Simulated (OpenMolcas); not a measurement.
# SiH3 (SMILES [SiH3]), step by step

We compute a single-point energy (UHF/3-21G), then the energy (CASSCF(3,3)/3-21G), then the energy (CASPT2(3,3)/3-21G), then the energy (SC-NEVPT2(3,3)/3-21G), then a single-point energy (MRCI(3,3)/3-21G) of SiH3. 

The calculation is run with OpenMolcas 26.06.

## Step 1: The system as given

SiH3 has 4 atoms, charge 0, and is taken as a doublet. SMILES: `[SiH3]`. The Si1–H4 distance was set to 3.715 Å, away from the relaxed value. At this shape a bond of the SMILES string is far longer than usual.

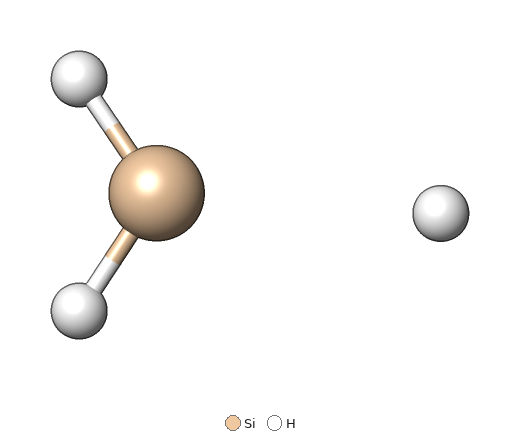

The structure, seen from a chosen angle (silicon light orange, hydrogen white).

## Step 2: A single-point energy at UHF/3-21G (run 1)

Contents of step1.inp:

```
&gateway
  baslib=$CurrDir
  coord
  4
  bohr
  Si     3.17054470    -2.29057672     2.11631374
  H      3.67202132    -0.98250830     4.55014870
  H      2.19200672    -4.88847771     2.53991474
  H     -1.18842986     1.44233346    -1.92750175
  basis=3-21G
  group=NoSym

&seward

&scf
  uhf
  spin=2
  scramble=0.25
  prorbitals=1 1
```

The basis set 3-21G is read from a file made from the Basis Set Exchange's data (not shown).

Launch:

```
$ export MOLCAS_MEM=1860
$ pymolcas step1.inp > step1.log
```

The program printed:

```text
--- Start Module: gateway ---
[...]
--- Stop Module: gateway /rc=_RC_ALL_IS_WELL_ ---
--- Start Module: seward ---
[...]
      Basis functions           19
--- Stop Module: seward /rc=_RC_ALL_IS_WELL_ ---
--- Start Module: scf ---
[...]
       Convergence after  21 Iterations
[...]
::    Total SCF energy                               -288.9785056759
[...]
      Total spin, S                                     0.7403468940
[...]
      Total electronic charge=   17.000000
      Total            charge=   -0.000000
[...]
      Dipole Moment (debye):
      Origin of the operator (angstrom)=    1.5946   -1.1701    1.0995
                   X= -9.8573E-02               Y= -2.7752E-01               Z=  6.1180E-01           Total=  6.7900E-01
      Quadrupole Moment (debye*angstrom):
[...]
--- Stop Module: scf /rc=_RC_ALL_IS_WELL_ ---
[...]
```

Run time: 1.9 s. Hardware: 1 thread of Arm Neoverse V1, shared host; peak memory 0.37 GiB.

## Step 3: The energy at CASSCF(3,3)/3-21G (run 2)

Contents of step2.input:

```
&GATEWAY
  BasLib = $CurrDir
  Coord
  4
  bohr
  Si     3.17054470    -2.29057672     2.11631374
  H      3.67202132    -0.98250830     4.55014870
  H      2.19200672    -4.88847771     2.53991474
  H     -1.18842986     1.44233346    -1.92750175
  Basis = 3-21G
  Group = NoSym

&SEWARD

&RASSCF
  FileOrb = $CurrDir/step1.UnaOrb
  Spin = 2
  Nactel = 3 0 0
  Inactive = 7
  Ras2 = 3
  OrbListing = Nothing
```

The basis set 3-21G is read from a file made from the Basis Set Exchange's data (not shown).

Launch:

```
$ export MOLCAS_MEM=1860
$ pymolcas step2.input > step2.log
```

The program printed:

```text
--- Start Module: gateway ---
[...]
--- Stop Module: gateway /rc=_RC_ALL_IS_WELL_ ---
--- Start Module: seward ---
[...]
      Basis functions           19
--- Stop Module: seward /rc=_RC_ALL_IS_WELL_ ---
--- Start Module: rasscf ---
[...]
      Number of active orbitals                  3
[...]
      Spin quantum number                      0.5
[...]
      Active orbitals                            3
[...]
      Number of CSFs                             8
[...]
      Number of root(s) required                 1
[...]
      Convergence after 14 iterations
[...]
      printout of CI-coefficients larger than  0.05 for root  1
      energy=    -288.982148
      conf/sym  111     Coeff  Weight
             1  2u0   0.98801 0.97617
             8  0u2   0.15320 0.02347
      Natural orbitals and occupation numbers for root  1
      sym 1:   1.952598   0.999973   0.047429
      ************************************************************************************************************************
      *                                                    Final results                                                     *
[...]
::    RASSCF root number  1 Total energy:   -288.98214846
[...]
      Total electronic charge=   17.000000
      Total            charge=   -0.000000
[...]
      Dipole Moment (debye):
      Origin of the operator (angstrom)=    1.5946   -1.1701    1.0995
                   X= -2.0465E-01               Y= -4.7548E-01               Z=  1.0745E+00           Total=  1.1927E+00
      Quadrupole Moment (debye*angstrom):
[...]
--- Stop Module: rasscf /rc=_RC_ALL_IS_WELL_ ---
[...]
```

It took 1.9 s on 1 thread of Arm Neoverse V1, shared host; peak memory 0.37 GiB.

## Step 4: The energy at CASPT2(3,3)/3-21G (run 3)

Contents of step3.inp:

```
&GATEWAY
BasLib=$CurrDir
Coord
4
bohr
Si     3.17054470    -2.29057672     2.11631374
H      3.67202132    -0.98250830     4.55014870
H      2.19200672    -4.88847771     2.53991474
H     -1.18842986     1.44233346    -1.92750175
Basis=3-21G
Group=NoSym
&SEWARD
&RASSCF
FileOrb=$CurrDir/step2.RasOrb
Spin=2
Nactel=3 0 0
Inactive=7
Ras2=3
OrbListing=Nothing
&CASPT2
Imaginary=0.1
Frozen=5
```

The basis set 3-21G is read from a file made from the Basis Set Exchange's data (not shown).

Launch:

```
$ export MOLCAS_MEM=1860
$ pymolcas step3.inp > step3.log
```

The program printed:

```text
--- Start Module: gateway ---
[...]
--- Stop Module: gateway /rc=_RC_ALL_IS_WELL_ ---
[...]
      Basis functions           19
[...]
--- Start Module: rasscf ---
[...]
      Number of active orbitals                  3
[...]
      Spin quantum number                      0.5
[...]
      Active orbitals                            3
[...]
      Number of CSFs                             8
[...]
      Number of root(s) required                 1
[...]
      Convergence after  4 iterations
[...]
      printout of CI-coefficients larger than  0.05 for root  1
      energy=    -288.982148
      conf/sym  111     Coeff  Weight
             1  2u0   0.98801 0.97617
             8  0u2   0.15321 0.02347
      Natural orbitals and occupation numbers for root  1
      sym 1:   1.952598   0.999973   0.047429
      ************************************************************************************************************************
      *                                                    Final results                                                     *
[...]
::    RASSCF root number  1 Total energy:   -288.98214846
[...]
      Total electronic charge=   17.000000
      Total            charge=   -0.000000
[...]
      Dipole Moment (debye):
      Origin of the operator (angstrom)=    1.5946   -1.1701    1.0995
                   X= -2.0471E-01               Y= -4.7545E-01               Z=  1.0745E+00           Total=  1.1927E+00
      Quadrupole Moment (debye*angstrom):
[...]
--- Stop Module: rasscf /rc=_RC_ALL_IS_WELL_ ---
--- Start Module: caspt2 ---
[...]
 ###    WARNING: User changed nr of frozen orbitals.                         ###
 ###############################################################################
[...]
      E2 (Variational):          -0.0382877882
      Total energy:            -289.0204362526
[...]
      Reference weight:           0.98021
[...]
::    CASPT2 Root  1     Total energy:   -289.02043625
[...]
--- Stop Module: caspt2 /rc=_RC_ALL_IS_WELL_ ---
[...]
```

Wall time 1.8 s (1 thread of Arm Neoverse V1, shared host); peak memory 0.37 GiB.

## Step 5: A single-point energy at SC-NEVPT2(3,3)/3-21G (run 4)

Contents of step4.input:

```
* H3Si NEVPT2
>>> EXPORT MOLCAS_PRINT=2

&GATEWAY
  BasLib=$CurrDir
  Coord
  4
  bohr
  Si     3.17054470    -2.29057672     2.11631374
  H      3.67202132    -0.98250830     4.55014870
  H      2.19200672    -4.88847771     2.53991474
  H     -1.18842986     1.44233346    -1.92750175
  Basis=3-21G
  Group=NoSym

&SEWARD

&RASSCF
  FileOrb=$CurrDir/step2.RasOrb
  Spin=2
  Nactel=3 0 0
  Inactive=7
  Ras2=3
  OrbListing=Nothing

&CASPT2
  SC-NEVPT2
  Frozen=5
```

The basis set 3-21G is read from a file made from the Basis Set Exchange's data (not shown).

Launch:

```
$ export MOLCAS_MEM=1860
$ pymolcas step4.input > step4.log
```

The program printed:

```text
--- Start Module: gateway ---
[...]
--- Stop Module: gateway /rc=_RC_ALL_IS_WELL_ ---
[...]
      Basis functions           19
[...]
--- Start Module: rasscf ---
[...]
      Number of active orbitals                  3
[...]
      Spin quantum number                      0.5
[...]
      Active orbitals                            3
[...]
      Number of CSFs                             8
[...]
      Number of root(s) required                 1
[...]
      Convergence after  4 iterations
[...]
      printout of CI-coefficients larger than  0.05 for root  1
      energy=    -288.982148
      conf/sym  111     Coeff  Weight
             1  2u0   0.98801 0.97617
             8  0u2   0.15321 0.02347
      Natural orbitals and occupation numbers for root  1
      sym 1:   1.952598   0.999973   0.047429
      ************************************************************************************************************************
      *                                                    Final results                                                     *
[...]
::    RASSCF root number  1 Total energy:   -288.98214846
[...]
      Total electronic charge=   17.000000
      Total            charge=   -0.000000
[...]
      Dipole Moment (debye):
      Origin of the operator (angstrom)=    1.5946   -1.1701    1.0995
                   X= -2.0471E-01               Y= -4.7545E-01               Z=  1.0745E+00           Total=  1.1927E+00
      Quadrupole Moment (debye*angstrom):
[...]
--- Stop Module: rasscf /rc=_RC_ALL_IS_WELL_ ---
--- Start Module: caspt2 ---
[...]
 ###    WARNING: User changed nr of frozen orbitals.                         ###
 ###############################################################################
[...]
      E2 (Variational):          -0.0365502045
[...]
      E2 (Variational):          -0.0365468206
      Total energy:            -289.0186952850
[...]
      Reference weight:           0.98246
[...]
::    SC-NEVPT2 Root  1     Total energy:   -289.01869528
[...]
--- Stop Module: caspt2 /rc=_RC_ALL_IS_WELL_ ---
[...]
```

Run time: 1.8 s. Hardware: 1 thread of Arm Neoverse V1, shared host; peak memory 0.37 GiB.

## Step 6: A single-point energy at MRCI(3,3)/3-21G (run 5)

Contents of step5.input:

```
&GATEWAY
  BASLIB
  $CurrDir
  COORD
  4
  bohr
  Si     3.17054470    -2.29057672     2.11631374
  H      3.67202132    -0.98250830     4.55014870
  H      2.19200672    -4.88847771     2.53991474
  H     -1.18842986     1.44233346    -1.92750175
  BASIS
  3-21G
  GROUP
  NoSym

&SEWARD

&RASSCF
  FILEORB
  $CurrDir/step2.RasOrb
  SPIN
  2
  NACTEL
  3 0 0
  INACTIVE
  7
  RAS2
  3
  ORBLISTING
  Nothing

&MOTRA
  LUMORB
  FROZEN
  5

&GUGA
  ELECTRONS
  7
  SPIN
  2
  INACTIVE
  2
  ACTIVE
  3
  CIALL
  1

&MRCI
  SDCI
```

The basis set 3-21G is read from a file made from the Basis Set Exchange's data (not shown).

Launch:

```
$ export MOLCAS_MEM=1860
$ pymolcas step5.input > step5.log
```

The program printed:

```text
--- Start Module: gateway ---
[...]
--- Stop Module: gateway /rc=_RC_ALL_IS_WELL_ ---
[...]
      Basis functions           19
[...]
      Number of active orbitals                  3
[...]
      Spin quantum number                      0.5
[...]
      Active orbitals                            3
[...]
      Number of CSFs                             8
[...]
      Number of root(s) required                 1
[...]
      Convergence after  4 iterations
[...]
      printout of CI-coefficients larger than  0.05 for root  1
      energy=    -288.982148
      conf/sym  111     Coeff  Weight
             1  2u0   0.98801 0.97617
             8  0u2   0.15321 0.02347
      Natural orbitals and occupation numbers for root  1
      sym 1:   1.952598   0.999973   0.047429
      ************************************************************************************************************************
      *                                                    Final results                                                     *
[...]
::    RASSCF root number  1 Total energy:   -288.98214846
[...]
      Dipole Moment (debye):
      Origin of the operator (angstrom)=    1.5946   -1.1701    1.0995
                   X= -2.0471E-01               Y= -4.7545E-01               Z=  1.0745E+00           Total=  1.1927E+00
      Quadrupole Moment (debye*angstrom):
[...]
      *** WARNING: Default frozen orbitals is overwritten by user input.
      *** Default values:   2
[...]
--- Start Module: guga ---
[...]
--- Stop Module: guga /rc=_RC_ALL_IS_WELL_ ---
--- Start Module: mrci ---
[...]
       (But an ACPF correction will be computed)
       USE THE DEFAULT ACPF G-VALUE GFAC=  0.28571428571428570
[...]
                      CI ENERGY:  -289.03460934
[...]
                ACPF CORRECTION:    -0.00164541
[...]
      Total electronic charge=   17.000000
      Total            charge=   -0.000000
[...]
     ACPF CORRECTION:     -0.00164541
[...]
  CI State   1     Total energy:   -289.03460934     QDav:     -0.00233284     QACPF:     -0.00164541
[...]
--- Stop Module: mrci /rc=_RC_ALL_IS_WELL_ ---
[...]
```

It took 1.9 s on 1 thread of Arm Neoverse V1, shared host; peak memory 0.37 GiB.

## Step 7: Results

| quantity | value |
| --- | --- |
| run 1, UHF/3-21G: total energy | -288.97851 Eh |
| run 1, UHF/3-21G: dipole moment | 0.68 D |
| run 1, UHF/3-21G: HOMO energy (highest over α and β) | -8.93 eV |
| run 1, UHF/3-21G: LUMO energy (lowest over α and β) | 0.64 eV |
| run 1, UHF/3-21G: ⟨S²⟩ | 1.288 |
| run 2, CASSCF(3,3)/3-21G: total energy | -288.98215 Eh |
| run 2, CASSCF(3,3)/3-21G: dipole moment (CASSCF density) | 1.19 D |
| run 3, CASPT2(3,3)/3-21G: total energy | -289.02044 Eh |
| run 3, CASPT2(3,3)/3-21G: dipole moment (CASSCF density) | 1.19 D |
| run 4, SC-NEVPT2(3,3)/3-21G: total energy | -289.01870 Eh |
| run 4, SC-NEVPT2(3,3)/3-21G: dipole moment (CASSCF density) | 1.19 D |
| run 5, MRCI(3,3)/3-21G: total energy | -289.03461 Eh |
| run 5, MRCI(3,3)/3-21G: dipole moment (CASSCF density) | 1.19 D |

⟨S²⟩ (run 1, UHF/3-21G) is 1.29 where a pure doublet has 0.75: the reference is spin-contaminated.
